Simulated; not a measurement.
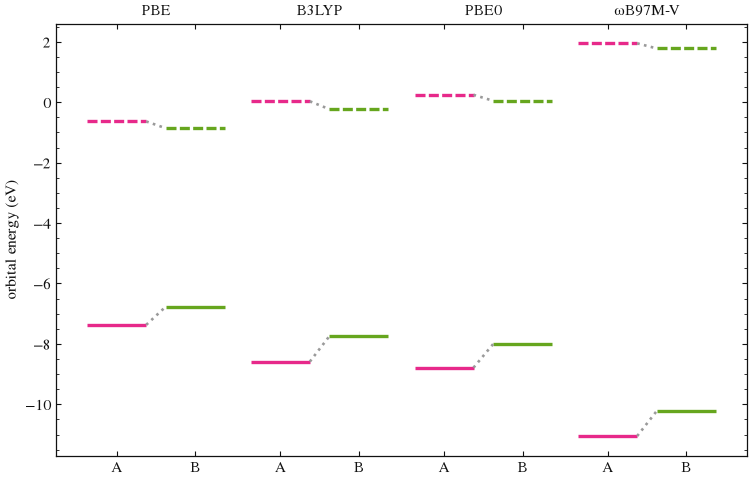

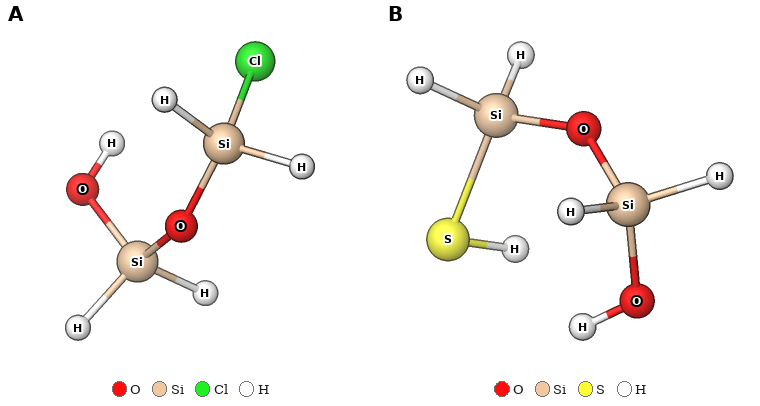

One change: A, Si₂H₅O₂Cl (SMILES O[SiH2]O[SiH2]Cl), becomes B, Si₂H₆SO₂ (SMILES O[SiH2]O[SiH2]S). Cl on Si is replaced by SH. HOMO (solid) and LUMO (dashed) computed in def2-TZVPP at PBE0-D4/def2-TZVP geometries, both minima by their frequencies, gas phase. Empty levels above zero depend strongly on the basis.

### What does the change do to HOMO and LUMO?

PBE: the HOMO rises by 0.61 eV, the LUMO falls by 0.23 eV, and the separation goes from 6.73 to 5.90 eV. B3LYP: the HOMO rises by 0.85 eV, the LUMO falls by 0.26 eV, and the separation goes from 8.62 to 7.51 eV. PBE0: the HOMO rises by 0.78 eV, the LUMO falls by 0.20 eV, and the separation goes from 9.03 to 8.05 eV. ωB97M-V: the HOMO rises by 0.83 eV, the LUMO falls by 0.17 eV, and the separation goes from 13.00 to 12.00 eV.

### Do the functionals agree on the effect?

They agree on the direction for both levels; the HOMO shift lies between 0.61 and 0.85 eV and the LUMO shift between −0.26 and −0.17 eV, while the separations themselves differ by up to 6.3 eV between functionals.

Caveats: one conformer of each flexible molecule.
